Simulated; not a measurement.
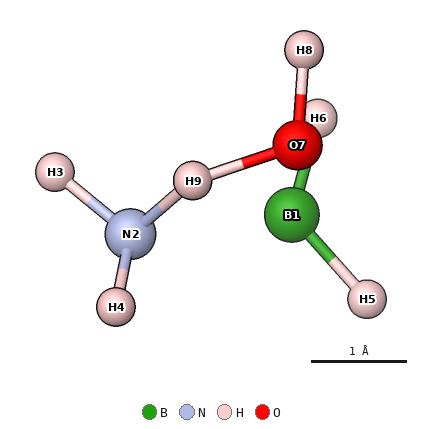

**Figure 1.** The input geometry (ball-and-stick view, seen at a tilt; atoms are numbered from 1 in the order of the input). Bond lengths as drawn: B–H 1.19 Å, H–N 1.06 to 1.13 Å and H–O 1.01 to 1.16 Å.

Geometry relaxation of BNH6O

- system: BNH6O
- method: RKS PBE0-D4/6-31G*

The input holds or restrains some coordinates. It belongs to a series of runs on one base structure; here: pulled along the bonds that form and break, towards end B. Figures and captions count atoms from 1; the log counts them from 0 in places.

**The input**
```yaml
crystal:
  periodic: [false, false, false]
  atoms:
    - { symbol: B, position_ang: [0.0, 0.0, 0.0] }
    - { symbol: "N", position_ang: [0.0, 0.0, 1.9] }
    - { symbol: H, position_ang: [-0.877, -0.2713, 2.43] }
    - { symbol: H, position_ang: [0.877, 0.2713, 2.43] }
    - { symbol: H, position_ang: [1.0305, 0.0, -0.595] }
    - { symbol: H, position_ang: [-1.0305, 0.0, -0.595] }
    - { symbol: O, position_ang: [-0.2139, 1.6086, 0.5392] }
    - { symbol: H, position_ang: [-1.1525, 1.9139, 0.3252] }
    - { symbol: H, position_ang: [-0.1432, 1.0772, 1.5734] }
basis:
  gaussian: { orbitals: "6-31G*" }
hamiltonian:
  xc: pbe0
  dispersion: d4
relax:
  f_tol: 0.15
  max_steps: 25
  restrain:
    - { distance: [0, 6], at: 1.41, k: 30.0 }
    - { distance: [8, 1], at: 1.06, k: 30.0 }
    - { distance: [0, 1], at: 2.75, k: 30.0 }
    - { distance: [8, 6], at: 2.21, k: 30.0 }
```

Launched with:
```bash
dft run input.yaml --threads 1 --pin off --max-ram 2048MiB --backend cpu --events-out ev --progress --plain --runs-dir out
```

**What the program printed**
```
The last accepted step is kept in [file] (removed where the run ends without a failure and the disk answers)
Engine: dft, aarch64-unknown-linux-gnu
Functional definition: PBE0
  parameter a = 0.25
  parameter kappa = 0.804
  parameter beta = 0.06672455060314922
  exchange = (1 - a)*pbe_x(kappa = kappa, mu = beta*pi^2/3) + a*exact_x
  correlation = pbe_c(beta = beta)
664 factors; integrals over basis functions are off by at most 4.8e-4 eV
mean field evaluation 1: about -4298.0455 eV, gradient 5.5e1 eV
mean field evaluation 2: about -4291.4065 eV, gradient 7.9e1 eV
mean field evaluation 4: about -4303.7266 eV, gradient 2.6e0 eV
mean field evaluation 8: about -4303.7371 eV, gradient 1.4e-2 eV
mean field -4303.73712420 eV, -158.1594221367 hartree, gradient 2.2e-5 eV, S^2 0.000000; 0 other end points of the search recorded, 0 dependent functions left out
the calculation of the forces begins
reference -4303.73714163 eV, -158.1594227771 hartree; 13, 13 occupied and 44, 44 virtual orbitals, 664 factors
relax step   1: F+E_penalty+E_count = -4303.81939683 eV  Δ(F+E_penalty+E_count) = +0.000e0 eV  max|allowed force component| = 4.132e0 eV/Å  E_restraint = 28.65516889 eV  max|allowed force component, restraints' pulls added| = 3.481e1 eV/Å  Δτ_max = 0.0000 Å  (23 SCF iters, accepted)
  distance B 0 - O 6 = 1.7100 Å
  distance H 8 - N 1 = 1.1347 Å
  distance B 0 - N 1 = 1.9000 Å
  distance H 8 - O 6 = 1.1649 Å
these checks for a lower state are left out or cut short: starts, cluster_reference, orbital_swaps, neighbouring_geometries, increment
664 factors; integrals over basis functions are off by at most 5.7e-4 eV
mean field evaluation 16: about -4304.5099 eV, gradient 1.5e0 eV
mean field -4304.51260971 eV, -158.1879207036 hartree, gradient 5.6e-5 eV, S^2 0.000000; 0 other end points of the search recorded, 0 dependent functions left out
the calculation of the forces begins
reference -4304.51262763 eV, -158.1879213621 hartree; 13, 13 occupied and 44, 44 virtual orbitals, 664 factors
relax step   2: F+E_penalty+E_count = -4304.59351143 eV  Δ(F+E_penalty+E_count) = -7.741e-1 eV  max|allowed force component| = 4.773e0 eV/Å  E_restraint = 12.61467656 eV  max|allowed force component, restraints' pulls added| = 2.238e1 eV/Å  Δτ_max = 0.1949 Å  (28 SCF iters, accepted)
  distance B 0 - O 6 = 1.6080 Å
  distance H 8 - N 1 = 1.0942 Å
  distance B 0 - N 1 = 2.1956 Å
  distance H 8 - O 6 = 1.5077 Å
these checks for a lower state are left out or cut short: starts, cluster_reference, orbital_swaps, neighbouring_geometries, increment
664 factors; integrals over basis functions are off by at most 5.5e-4 eV
mean field -4305.11117045 eV, -158.2099174050 hartree, gradient 6.5e-5 eV, S^2 0.000000; 0 other end points of the search recorded, 0 dependent functions left out
the calculation of the forces begins
reference -4305.11118829 eV, -158.2099180606 hartree; 13, 13 occupied and 44, 44 virtual orbitals, 664 factors
relax step   3: F+E_penalty+E_count = -4305.19060376 eV  Δ(F+E_penalty+E_count) = -5.971e-1 eV  max|allowed force component| = 3.955e0 eV/Å  E_restraint = 3.15240466 eV  max|allowed force component, restraints' pulls added| = 1.051e1 eV/Å  Δτ_max = 0.1995 Å  (28 SCF iters, accepted)
  distance B 0 - O 6 = 1.4686 Å
  distance H 8 - N 1 = 1.0092 Å
  distance B 0 - N 1 = 2.4540 Å
  distance H 8 - O 6 = 1.8687 Å
these checks for a lower state are left out or cut short: starts, cluster_reference, orbital_swaps, neighbouring_geometries, increment
664 factors; integrals over basis functions are off by at most 7.7e-4 eV
mean field evaluation 32: about -4305.7121 eV, gradient 2.2e-5 eV
mean field -4305.71207159 eV, -158.2320001145 hartree, gradient 2.1e-5 eV, S^2 0.000000; 0 other end points of the search recorded, 0 dependent functions left out
the calculation of the forces begins
reference -4305.71209002 eV, -158.2320007919 hartree; 13, 13 occupied and 44, 44 virtual orbitals, 664 factors
relax step   4: F+E_penalty+E_count = -4305.78926192 eV  Δ(F+E_penalty+E_count) = -5.987e-1 eV  max|allowed force component| = 2.520e0 eV/Å  E_restraint = 0.23330743 eV  max|allowed force component, restraints' pulls added| = 2.370e0 eV/Å  Δτ_max = 0.1949 Å  (27 SCF iters, accepted)
  distance B 0 - O 6 = 1.3740 Å
  distance H 8 - N 1 = 1.0145 Å
  distance B 0 - N 1 = 2.6720 Å
  distance H 8 - O 6 = 2.1319 Å
these checks for a lower state are left out or cut short: starts, cluster_reference, orbital_swaps, neighbouring_geometries, increment
664 factors; integrals over basis functions are off by at most 7.4e-4 eV
mean field -4306.23704314 eV, -158.2512924632 hartree, gradient 1.8e-5 eV, S^2 0.000000; 0 other end points of the search recorded, 0 dependent functions left out
the calculation of the forces begins
reference -4306.23706195 eV, -158.2512931542 hartree; 13, 13 occupied and 44, 44 virtual orbitals, 664 factors
relax step   5: F+E_penalty+E_count = -4306.31211738 eV  Δ(F+E_penalty+E_count) = -5.229e-1 eV  max|allowed force component| = 2.386e0 eV/Å  E_restraint = 0.01518134 eV  max|allowed force component, restraints' pulls added| = 2.214e0 eV/Å  Δτ_max = 0.1934 Å  (26 SCF iters, accepted)
  distance B 0 - O 6 = 1.3913 Å
  distance H 8 - N 1 = 1.0500 Å
  distance B 0 - N 1 = 2.7463 Å
  distance H 8 - O 6 = 2.2334 Å
these checks for a lower state are left out or cut short: starts, cluster_reference, orbital_swaps, neighbouring_geometries, increment
664 factors; integrals over basis functions are off by at most 7.3e-4 eV
mean field -4306.42562005 eV, -158.2582225368 hartree, gradient 8.0e-6 eV, S^2 0.000000; 0 other end points of the search recorded, 0 dependent functions left out
the calculation of the forces begins
reference -4306.42563915 eV, -158.2582232387 hartree; 13, 13 occupied and 44, 44 virtual orbitals, 664 factors
relax step   6: F+E_penalty+E_count = -4306.49999713 eV  Δ(F+E_penalty+E_count) = -1.879e-1 eV  max|allowed force component| = 1.132e0 eV/Å  E_restraint = 0.02198230 eV  max|allowed force component, restraints' pulls added| = 6.999e-1 eV/Å  Δτ_max = 0.2000 Å  (26 SCF iters, accepted)
  distance B 0 - O 6 = 1.3866 Å
  distance H 8 - N 1 = 1.0335 Å
  distance B 0 - N 1 = 2.7417 Å
  distance H 8 - O 6 = 2.2220 Å
these checks for a lower state are left out or cut short: starts, cluster_reference, orbital_swaps, neighbouring_geometries, increment
664 factors; integrals over basis functions are off by at most 7.2e-4 eV
mean field -4306.44660008 eV, -158.2589935386 hartree, gradient 2.6e-5 eV, S^2 0.000000; 0 other end points of the search recorded, 0 dependent functions left out
the calculation of the forces begins
reference -4306.44661906 eV, -158.2589942360 hartree; 13, 13 occupied and 44, 44 virtual orbitals, 664 factors
relax step   7: F+E_penalty+E_count = -4306.52096105 eV  Δ(F+E_penalty+E_count) = -2.096e-2 eV  max|allowed force component| = 8.138e-1 eV/Å  E_restraint = 0.02059241 eV  max|allowed force component, restraints' pulls added| = 2.533e-1 eV/Å  Δτ_max = 0.2000 Å  (24 SCF iters, accepted)
  distance B 0 - O 6 = 1.3851 Å
  distance H 8 - N 1 = 1.0363 Å
  distance B 0 - N 1 = 2.7388 Å
  distance H 8 - O 6 = 2.2181 Å
these checks for a lower state are left out or cut short: starts, cluster_reference, orbital_swaps, neighbouring_geometries, increment
664 factors; integrals over basis functions are off by at most 6.9e-4 eV
mean field -4306.45472216 eV, -158.2592920194 hartree, gradient 7.0e-5 eV, S^2 0.000000; 0 other end points of the search recorded, 0 dependent functions left out
the calculation of the forces begins
reference -4306.45474115 eV, -158.2592927173 hartree; 13, 13 occupied and 44, 44 virtual orbitals, 664 factors
relax step   8: F+E_penalty+E_count = -4306.52912508 eV  Δ(F+E_penalty+E_count) = -8.164e-3 eV  max|allowed force component| = 7.733e-1 eV/Å  E_restraint = 0.01868499 eV  max|allowed force component, restraints' pulls added| = 9.862e-2 eV/Å  Δτ_max = 0.0520 Å  (22 SCF iters, accepted)
  distance B 0 - O 6 = 1.3863 Å
  distance H 8 - N 1 = 1.0353 Å
  distance B 0 - N 1 = 2.7431 Å
  distance H 8 - O 6 = 2.2153 Å
664 factors; integrals over basis functions are off by at most 6.9e-4 eV
mean field evaluation 64: about -4306.3613 eV, gradient 6.8e0 eV
```

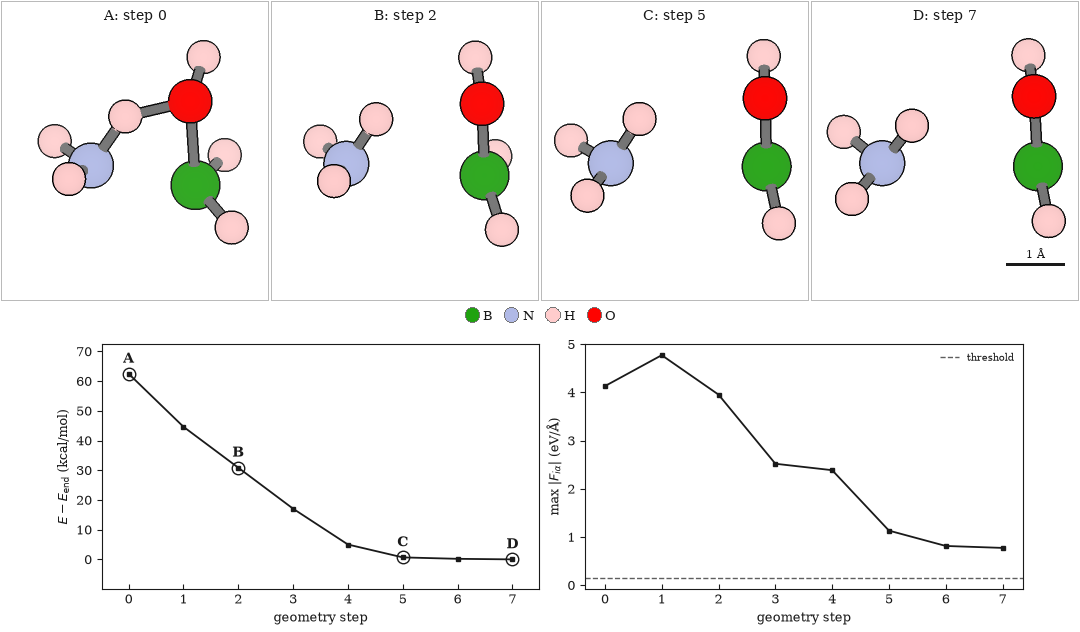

**Figure 2.** Frames of the restrained relaxation (ball-and-stick view, seen at a tilt) above the curves, on which the letters mark them (the first geometry is step 0 here and step 1 in the log).

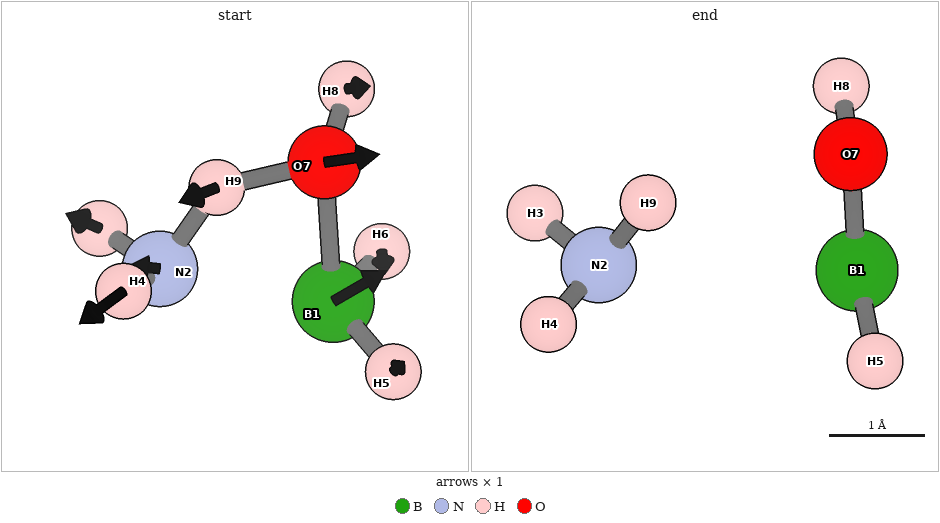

**Figure 3.** Before (left) and after (right) the restrained relaxation, at one scale (ball-and-stick view, seen at a tilt). The black arrows give the displacements, at true length. The largest moves after the best rigid fit, 0.66 Å, are those of B1 and H4. By element the largest moves are B 0.66 Å, H 0.66 Å, O 0.61 Å, N 0.33 Å. Distances before and after: O7–H9 1.165 → 2.215 Å, B1–O7 1.710 → 1.386 Å, N2–H9 1.135 → 1.035 Å, N2–H4 1.060 → 1.014 Å. Bonds break: O7–H9 (1.16 → 2.22 Å). Among the angles that change: H6–B1–O7 92.8° → 120.5°, H4–N2–H9 90.3° → 107.6°, H3–N2–H4 120.0° → 107.2°. The energy falls by 62.5 kcal/mol in 7 geometry steps. The largest force component goes from 4.1 to 0.77 eV/Å. (Atoms are counted from 1 in the order of the input.)

```
mean field -4306.45472216 eV, -158.2592920194 hartree, gradient 7.0e-5 eV, S^2 0.000000; 1 other end points of the search recorded, 0 dependent functions left out
the calculation of the forces begins
reference -4306.45474115 eV, -158.2592927173 hartree; 13, 13 occupied and 44, 44 virtual orbitals, 664 factors
Total energy: -4306.52914407 eV, -158.2620269742 hartree
Atom 0 at    -0.076279     0.468083    -0.462684 Å, force    -0.216707     0.636039     0.484194 eV/Å
Atom 1 at    -0.016314    -0.030144     2.234152 Å, force     0.057426     0.752371    -0.430965 eV/Å
Atom 2 at    -0.815457    -0.098027     2.857601 Å, force    -0.000202    -0.002869     0.010121 eV/Å
Atom 3 at     0.802101    -0.311823     2.763310 Å, force     0.052420    -0.000063     0.030033 eV/Å
Atom 4 at     1.067262     0.181167    -0.659815 Å, force     0.033837    -0.004281     0.023601 eV/Å
Atom 5 at    -0.991417    -0.269056    -0.714352 Å, force     0.012871     0.034186    -0.049464 eV/Å
Atom 6 at    -0.315293     1.766026    -0.038377 Å, force     0.092258    -0.637183    -0.407697 eV/Å
Atom 7 at    -1.264246     1.925187     0.041821 Å, force     0.018316    -0.004880    -0.011774 eV/Å
Atom 8 at     0.100044     0.968288     1.986144 Å, force    -0.050219    -0.773319     0.351951 eV/Å
Dipole moment:    -0.281530     0.169974     0.438250 e Å
```

**Trajectory as extended XYZ (Å, eV, eV/Å), 8 frames, from step=1 to step=8**
```
9
Properties=species:S:1:pos:R:3:forces:R:3 step=1 energy=-4303.81940
B     0.0000    0.0000    0.0000   -0.5539   3.9961   2.6212
N     0.0000    0.0000    1.9000    0.3256  -1.7895   0.8359
H    -0.8770   -0.2713    2.4300    2.0723  -0.0448  -0.3780
H     0.8770    0.2713    2.4300   -1.2826  -1.9138  -0.2674
H     1.0305    0.0000   -0.5950    0.3531  -0.7447   0.4711
H    -1.0305    0.0000   -0.5950   -0.4057  -1.6681   0.1810
O    -0.2139    1.6086    0.5392   -1.4434   2.9393  -4.1315
H    -1.1525    1.9139    0.3252    1.8786  -0.5469   0.2651
H    -0.1432    1.0772    1.5734   -0.9440  -0.2277   0.4025
9
Properties=species:S:1:pos:R:3:forces:R:3 step=2 energy=-4304.59351
B    -0.0126    0.1228   -0.1334   -0.8809   4.7734   2.0093
N     0.0059   -0.0210    2.0574   -0.0184   2.3906  -3.2611
H    -0.8738   -0.2845    2.4697    0.5986  -0.4946   1.3208
H     0.8871    0.2457    2.4707    0.1021  -1.6079   1.5122
H     1.0501   -0.0096   -0.6060    0.5940  -0.6878   0.2559
H    -1.0579   -0.0268   -0.6139   -0.8127  -1.7577  -0.2542
O    -0.2148    1.6439    0.3475    0.1775  -0.4767  -1.5333
H    -1.1558    1.9220    0.3037    0.7944  -0.5197  -0.2814
H    -0.1377    1.0072    1.7120   -0.5545  -1.6196   0.2317
9
Properties=species:S:1:pos:R:3:forces:R:3 step=3 energy=-4305.19060
B    -0.0326    0.2617   -0.2752   -0.4830   3.9547   1.2640
N     0.0084   -0.0167    2.1626   -0.0358   1.7951  -3.4503
H    -0.8731   -0.2959    2.5036   -0.1145  -1.0214   2.0123
H     0.9000    0.2224    2.5094    1.0351  -1.6289   2.2562
H     1.0621   -0.0210   -0.6040    0.2802  -0.4384   0.1093
H    -1.0807   -0.0580   -0.6244   -0.9185  -1.7195  -0.3928
O    -0.1984    1.6553    0.1575   -0.3520  -0.5595  -0.5379
H    -1.1526    1.9106    0.2947    1.4142  -0.6509  -0.5404
H    -0.1428    0.9413    1.8835   -0.8258   0.2688  -0.7205
9
Properties=species:S:1:pos:R:3:forces:R:3 step=4 energy=-4305.78926
B    -0.0505    0.3953   -0.4160   -0.5171   0.4725   0.7344
N     0.0072   -0.0078    2.2248   -0.0685   2.2240  -2.5203
H    -0.8680   -0.3480    2.5715    0.6594  -0.8584   1.5608
H     0.9346    0.1553    2.5800   -0.1442  -1.6028   1.5318
H     1.0642   -0.0254   -0.5985   -0.3099   0.1008  -0.1982
H    -1.1120   -0.1244   -0.6317    0.2430  -0.6811  -0.1887
O    -0.1902    1.6968    0.0016   -0.1484   0.5417   0.1761
H    -1.1117    1.8943    0.2726    0.6972  -0.1693  -0.6420
H    -0.1831    0.9638    2.0035   -0.4115  -0.0275  -0.4539
9
Properties=species:S:1:pos:R:3:forces:R:3 step=5 energy=-4306.31212
B    -0.0713    0.4240   -0.4351   -0.3705   1.0227   0.5782
N     0.0064    0.0116    2.2789   -1.5711   2.2413  -2.3864
H    -0.7891   -0.4199    2.7202    0.5218  -0.2439   0.7356
H     0.9123    0.0108    2.6649    0.8011  -0.6258   1.1896
H     1.0111    0.0195   -0.6811    0.3569  -0.0749  -0.0371
H    -1.0679   -0.1989   -0.6624   -0.0942  -0.1449   0.0258
O    -0.1788    1.7545   -0.0428   -0.2749  -0.6209  -0.2874
H    -1.1128    1.9840    0.1013    0.3556  -0.0540  -0.1965
H    -0.2196    1.0141    2.0639    0.2753  -1.4995   0.3781
9
Properties=species:S:1:pos:R:3:forces:R:3 step=6 energy=-4306.50000
B    -0.0670    0.4667   -0.4381   -0.2704   0.5547   0.4685
N    -0.0194   -0.0409    2.2558   -0.2268   1.0374  -1.1320
H    -0.7921   -0.2784    2.8614    0.1116  -0.1017   0.3110
H     0.8731   -0.1686    2.7023    0.1278  -0.1849   0.4225
H     1.0465    0.1208   -0.6862    0.1195  -0.0230   0.0810
H    -1.0284   -0.2337   -0.6222    0.0495   0.0454  -0.1047
O    -0.2410    1.7856   -0.0470   -0.1606  -0.5849  -0.4867
H    -1.1886    1.9878   -0.0290    0.1995   0.0090   0.1108
H    -0.0927    0.9605    2.0108    0.0498  -0.7520   0.3296
9
Properties=species:S:1:pos:R:3:forces:R:3 step=7 energy=-4306.52096
B    -0.0852    0.4599   -0.4600    0.0150   0.7017   0.3293
N     0.0020   -0.0265    2.2339    0.0681   0.6355  -0.3403
H    -0.8317   -0.1181    2.8125    0.1463   0.0637  -0.0636
H     0.8042   -0.2888    2.8060   -0.1466   0.1192  -0.1187
H     1.0643    0.1772   -0.6603   -0.1004  -0.0016   0.0144
H    -0.9981   -0.2718   -0.7142   -0.0691  -0.0616   0.0143
O    -0.3157    1.7671   -0.0643    0.2889  -0.6370  -0.1823
H    -1.2507    1.9319    0.0913   -0.1819  -0.0061  -0.1208
H     0.1012    0.9688    1.9628   -0.0204  -0.8138   0.4678
9
Properties=species:S:1:pos:R:3:forces:R:3 step=8 energy=-4306.52913
B    -0.0763    0.4681   -0.4627   -0.2167   0.6360   0.4842
N    -0.0163   -0.0301    2.2342    0.0574   0.7524  -0.4310
H    -0.8155   -0.0980    2.8576   -0.0002  -0.0029   0.0101
H     0.8021   -0.3118    2.7633    0.0524  -0.0001   0.0300
H     1.0673    0.1812   -0.6598    0.0338  -0.0043   0.0236
H    -0.9914   -0.2691   -0.7144    0.0129   0.0342  -0.0495
O    -0.3153    1.7660   -0.0384    0.0923  -0.6372  -0.4077
H    -1.2642    1.9252    0.0418    0.0183  -0.0049  -0.0118
H     0.1000    0.9683    1.9861   -0.0502  -0.7733   0.3520
```

**Results in brief**

| quantity | value |
| --- | --- |
| outcome | converged under the restraints of the input |
| total energy | −4306.5291 eV |
| mean-field energy | −4306.4547 eV |
| largest force (length of the vector) at the end, held atoms and coordinates included | 0.869 eV/Å |
| hardware | 1 thread of Arm Neoverse V1, 24 GiB of memory available, shared host |
| wall time | 16 s |
| peak memory | 0.13 GiB |
